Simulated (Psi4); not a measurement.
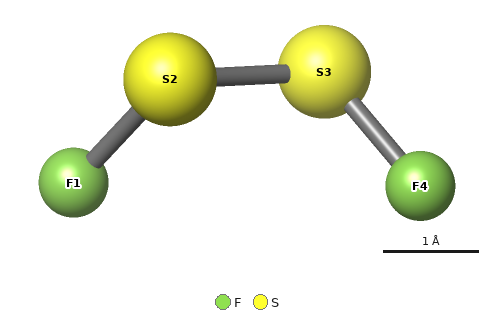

The structure (ball-and-stick view, seen on its broad side; atoms are numbered from 1 in the order of the input).

# Energy and gradient calculation, with input and output: S2F2

- system: S2F2 (Difluorodisulfane), SMILES FSSF
- method: wB97X-D/6-31G*, RKS (Psi4 1.11)

The geometry comes from this level: GFN2-xTB.

**The program's output**
```
Psi4 1.11 release

gradient() will perform analytic gradient computation.

   => Loading Basis Set <=

    Name: 6-31G*
    Role: ORBITAL
    Keyword: BASIS

   => WB97X-D: Empirical Dispersion <=

    Chai and Head-Gordon Dispersion Correction

        s6 =       1.000000

         ---------------------------------------------------------
                                   SCF
                              RKS Reference
                        1 Threads,   1525 MiB Core
         ---------------------------------------------------------

  ==> Geometry <==

    Molecular point group: c1
    Full point group: C1

    Geometry (in Angstrom), charge = 0, multiplicity = 1:

       Center              X                  Y                   Z               Mass
    ------------   -----------------  -----------------  -----------------  -----------------
         F           -1.883243696491    -0.285574557323    -0.520770328704    18.998403162730
         S           -0.535053696491     0.741605442677    -0.516570328704    31.972071174400
         S            0.979676303509    -0.367414557323    -0.110710328704    31.972071174400
         F            1.134996303509    -0.344144557323     1.576409671296    18.998403162730

  Running in c1 symmetry.

  Rotational constants: A =      0.34392  B =      0.08999  C =      0.08386 [cm^-1]
  Rotational constants: A =  10310.58077  B =   2697.93653  C =   2514.01824 [MHz]
  Nuclear repulsion =  224.834004591039388

  Charge       = 0
  Multiplicity = 1
  Electrons    = 50
  Nalpha       = 25
  Nbeta        = 25

  ==> Algorithm <==

  SCF Algorithm Type is DF.
  DIIS enabled.
  MOM disabled.
  Fractional occupation disabled.
  Guess Type is SAD.
  Energy threshold   = 1.00e-08
  Density threshold  = 1.00e-08
  Integral threshold = 1.00e-12

  ==> Primary Basis <==

  Basis Set: 6-31G*
    Blend: 6-31G*
    Number of shells: 28
    Number of basis functions: 68
    Number of Cartesian functions: 68
    Spherical Harmonics?: false
    Max angular momentum: 2

  ==> DFT Potential <==

   => LibXC <=

    Version 7.1.2

   => Composite Functional: WB97X-D <=

    wB97X-D Hyb-GGA Exchange-Correlation Functional

    Deriv               =              1
    GGA                 =           TRUE
    Meta                =          FALSE

    Exchange Hybrid     =           TRUE
    MP2 Hybrid          =          FALSE

   => Exchange-Correlation Functionals <=

    1.0000   wB97X-D range-separated functional

   => Exact (HF) Exchange <=

    0.7780            HF,LR [omega = 0.2000]
    0.2220               HF

   => LibXC Density Thresholds  <==

    XC_HYB_GGA_XC_WB97X_D:  1.00E-14

   => Molecular Quadrature <=

    Radial Scheme          =       TREUTLER
    Pruning Scheme         =           NONE
    Nuclear Scheme         =       TREUTLER

    Blocking Scheme        =         OCTREE
    BS radius alpha        =              1
    Pruning alpha          =              1
    Radial Points          =             75
    Spherical Points       =            302
    Total Points           =          85235
    Total Blocks           =            696
    Max Points             =            256
    Max Functions          =             66
    Weights Tolerance      =       1.00E-15

   => Loading Basis Set <=

    Name: (6-31G* AUX)
    Role: JKFIT
    Keyword: DF_BASIS_SCF

  ==> Integral Setup <==

  DFHelper Memory: AOs need 0.045 GiB; user supplied 0.987 GiB.
  SCF_SUBTYPE=INCORE selected. In-core MEM_DF algorithm will be used.
  Using in-core AOs.

  ==> MemDFJK: Density-Fitted J/K Matrices <==

    J tasked:                   Yes
    K tasked:                   Yes
    wK tasked:                  Yes
    Omega:                2.000E-01
    Memory [MiB]:              1011
    Algorithm:                 Core
    Schwarz Cutoff:           1E-12
    Mask sparsity (%):       2.5087
    Fitting Condition:        1E-10

   => Auxiliary Basis Set <=

  Basis Set: (6-31G* AUX)
    Blend: CC-PVDZ-JKFIT
    Number of shells: 120
    Number of basis functions: 422
    Number of Cartesian functions: 422
    Spherical Harmonics?: false
    Max angular momentum: 3

  Cached 100.0% of DFT collocation blocks in 0.130 [GiB].

  Minimum eigenvalue in the overlap matrix is 8.6791546741E-03.
  Reciprocal condition number of the overlap matrix is 1.7405575182E-03.
    Using symmetric orthogonalization.

  ==> Pre-Iterations <==

  SCF Guess: Superposition of Atomic Densities via on-the-fly atomic UHF (no occupation information).

   -------------------------
    Irrep   Nso     Nmo
   -------------------------
     A         68      68
   -------------------------
    Total      68      68
   -------------------------

  ==> Iterations <==

                           Total Energy        Delta E     RMS |[F,P]|

   @DF-RKS iter SAD:  -995.51707488299803   -9.95517e+02   0.00000e+00
   @DF-RKS iter   1:  -995.82921571234544   -3.12141e-01   6.51674e-03 DIIS/ADIIS
   @DF-RKS iter   2:  -995.78664616969081    4.25695e-02   8.78977e-03 DIIS/ADIIS
   @DF-RKS iter   3:  -995.90270925543632   -1.16063e-01   4.62361e-04 SOKS, nmicro=5
   @DF-RKS iter   4:  -995.90352783387868   -8.18578e-04   1.40583e-05 SOKS, nmicro=5
   @DF-RKS iter   5:  -995.90352844208883   -6.08210e-07   3.38901e-07 SOKS, nmicro=5
   @DF-RKS iter   6:  -995.90352844276754   -6.78710e-10   2.22358e-08 SOKS, nmicro=5
   @DF-RKS iter   7:  -995.90352844276867   -1.13687e-12   9.74919e-10 SOKS, nmicro=conv
  Energy and wave function converged.

  ==> Post-Iterations <==

   Electrons on quadrature grid:
      Ntotal   =   49.9999549234 ; deviation = -4.508e-05

    Orbital Energies [Eh]
    ---------------------

    Doubly Occupied:

       1A    -89.159735     2A    -89.159595     3A    -24.835272
       4A    -24.835189     5A     -8.173237     6A     -8.173051
       7A     -6.125472     8A     -6.125237     9A     -6.119534
      10A     -6.119088    11A     -6.111766    12A     -6.111619
      13A     -1.292222    14A     -1.287747    15A     -0.960783
      16A     -0.764134    17A     -0.614045    18A     -0.569052
      19A     -0.558003    20A     -0.524594    21A     -0.523480
      22A     -0.505151    23A     -0.439872    24A     -0.381629
      25A     -0.379306

    Virtual:

      26A     -0.001049    27A      0.002602    28A      0.053514
      29A      0.304799    30A      0.354470    31A      0.393312
      32A      0.405848    33A      0.408656    34A      0.445475
      35A      0.449529    36A      0.535845    37A      0.627859
      38A      0.628949    39A      0.723307    40A      0.780072
      41A      0.812019    42A      0.863341    43A      0.893413
      44A      0.971325    45A      0.973372    46A      1.249379
      47A      1.252596    48A      1.311776    49A      1.331657
      50A      1.342353    51A      1.370850    52A      1.398495
      53A      1.668586    54A      1.741916    55A      1.927606
      56A      1.928090    57A      1.929139    58A      1.948594
      59A      2.002641    60A      2.003046    61A      2.011819
      62A      2.024339    63A      2.564505    64A      2.573617
      65A      3.859198    66A      3.906765    67A      4.045160
      68A      4.062242

    Final Occupation by Irrep:
              A
    DOCC [    25 ]
    NA   [    25 ]
    NB   [    25 ]

  @DF-RKS Final Energy:  -995.90352844276867

   => Energetics <=

    Nuclear Repulsion Energy =            224.8340045910393883
    One-Electron Energy =               -1825.7718309892031812
    Two-Electron Energy =                 657.4260362287924409
    DFT Exchange-Correlation Energy =     -52.3913227840939797
    Empirical Dispersion Energy =          -0.0004154893032527
    VV10 Nonlocal Energy =                  0.0000000000000000
    Total Energy =                       -995.9035284427686747

Computation Completed

Properties will be evaluated at   0.000000,   0.000000,   0.000000 [a0]

Properties computed using the SCF density matrix

 Multipole Moments:

 ------------------------------------------------------------------------------------
     Multipole            Electronic (a.u.)      Nuclear  (a.u.)        Total (a.u.)
 ------------------------------------------------------------------------------------

 L = 1.  Multiply by 2.5417464519 to convert [e a0] to [Debye]
 Dipole X            :         -0.3515912            0.7175955            0.3660042
 Dipole Y            :         -0.2981213            0.6039227            0.3058014
 Dipole Z            :          0.4983698           -1.0123951           -0.5140253
 Magnitude           :                                                    0.7012101

 ------------------------------------------------------------------------------------

	total time  =          8 seconds =       0.13 minutes

         ------------------------------------------------------------
                                   SCF GRAD
         ------------------------------------------------------------

  ==> Geometry <==

    Molecular point group: c1
    Full point group: C1

    Geometry (in Angstrom), charge = 0, multiplicity = 1:

       Center              X                  Y                   Z               Mass
    ------------   -----------------  -----------------  -----------------  -----------------
         F           -1.883243696491    -0.285574557323    -0.520770328704    18.998403162730
         S           -0.535053696491     0.741605442677    -0.516570328704    31.972071174400
         S            0.979676303509    -0.367414557323    -0.110710328704    31.972071174400
         F            1.134996303509    -0.344144557323     1.576409671296    18.998403162730

  Nuclear repulsion =  224.834004591039388

  ==> Basis Set <==

  Basis Set: 6-31G*
    Blend: 6-31G*
    Number of shells: 28
    Number of basis functions: 68
    Number of Cartesian functions: 68
    Spherical Harmonics?: false
    Max angular momentum: 2

  ==> DFJKGrad: Density-Fitted SCF Gradients <==

    Gradient:                    1
    J tasked:                  Yes
    K tasked:                  Yes
    wK tasked:                 Yes
    Omega:               2.000E-01
    Integrals threads:           1
    Memory [MiB]:             1144
    Schwarz Cutoff:          1E-12
    Fitting Condition:       1E-10

   => Auxiliary Basis Set <=

  Basis Set: (6-31G* AUX)
    Blend: CC-PVDZ-JKFIT
    Number of shells: 120
    Number of basis functions: 422
    Number of Cartesian functions: 422
    Spherical Harmonics?: false
    Max angular momentum: 3

  ==> DFT Potential <==

   => LibXC <=

    Version 7.1.2

   => Composite Functional: WB97X-D <=

    wB97X-D Hyb-GGA Exchange-Correlation Functional

    Deriv               =              1
    GGA                 =           TRUE
    Meta                =          FALSE

    Exchange Hybrid     =           TRUE
    MP2 Hybrid          =          FALSE

   => Exchange-Correlation Functionals <=

    1.0000   wB97X-D range-separated functional

   => Exact (HF) Exchange <=

    0.7780            HF,LR [omega = 0.2000]
    0.2220               HF

   => LibXC Density Thresholds  <==

    XC_HYB_GGA_XC_WB97X_D:  1.00E-14

   => Molecular Quadrature <=

    Radial Scheme          =       TREUTLER
    Pruning Scheme         =           NONE
    Nuclear Scheme         =       TREUTLER

    Blocking Scheme        =         OCTREE
    BS radius alpha        =              1
    Pruning alpha          =              1
    Radial Points          =             75
    Spherical Points       =            302
    Total Points           =          85235
    Total Blocks           =            696
    Max Points             =            256
    Max Functions          =             66
    Weights Tolerance      =       1.00E-15

  -Total Gradient:
     Atom            X                  Y                   Z
    ------   -----------------  -----------------  -----------------
       1       -0.016790211764    -0.013850981198    -0.000451124697
       2        0.017292551121     0.014396829134     0.001415869923
       3       -0.002070458205    -0.001934067174    -0.022344769870
       4        0.001549202428     0.001362009463     0.021461114519

	total time  =          1 seconds =       0.02 minutes
```

**Standard output**
```
gradient / Eh bohr^-1
[[-0.01679  -0.013851 -0.000451]
 [ 0.017293  0.014397  0.001416]
 [-0.00207  -0.001934 -0.022345]
 [ 0.001549  0.001362  0.021461]]
```

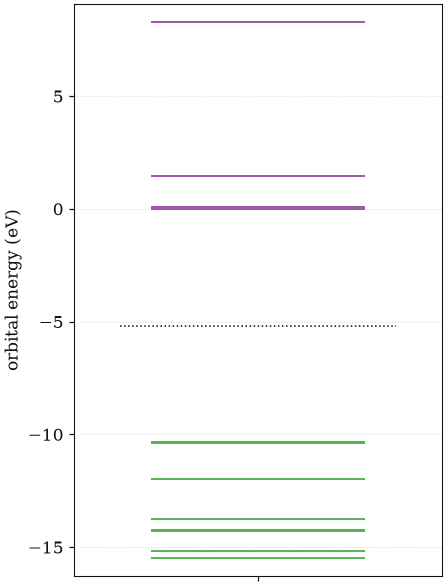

Orbital energies near the frontier; the dotted line parts filled from empty levels, and levels within 0.02 eV of each other stand side by side. Highest filled −10.32 eV, lowest empty −0.03 eV, 10.29 eV apart.

This output came from the following input.

**The input (run.py)**
```python
import psi4

psi4.set_memory(1600000000)
psi4.set_num_threads(1)
psi4.set_output_file('psi4.out', False)

m = psi4.geometry("""
0 1
F     -1.807340    -0.221690    -0.627860
S     -0.459150     0.805490    -0.623660
S      1.055580    -0.303530    -0.217800
F      1.210900    -0.280260     1.469320
symmetry c1
""")

psi4.set_options(dict(basis='6-31G*', reference='rks', scf_type='df', soscf=True))

result = psi4.gradient('wb97x-d')
print('gradient / Eh bohr^-1')
print(result.np.round(6))
```

Run as:
```bash
python run.py
```

**Results in brief**

```csv
quantity,value
outcome,converged
total energy,−995.903528 hartree
dispersion energy,−0.000415 hartree
basis functions,68
largest force,1.159 eV/Å
HOMO,−10.32 eV
LUMO,−0.03 eV
dipole moment,1.78 D
hardware,"1 thread of Intel Xeon (Sapphire Rapids), 16 GiB of memory available, shared host"
wall time,10 s
peak memory,0.38 GiB
```
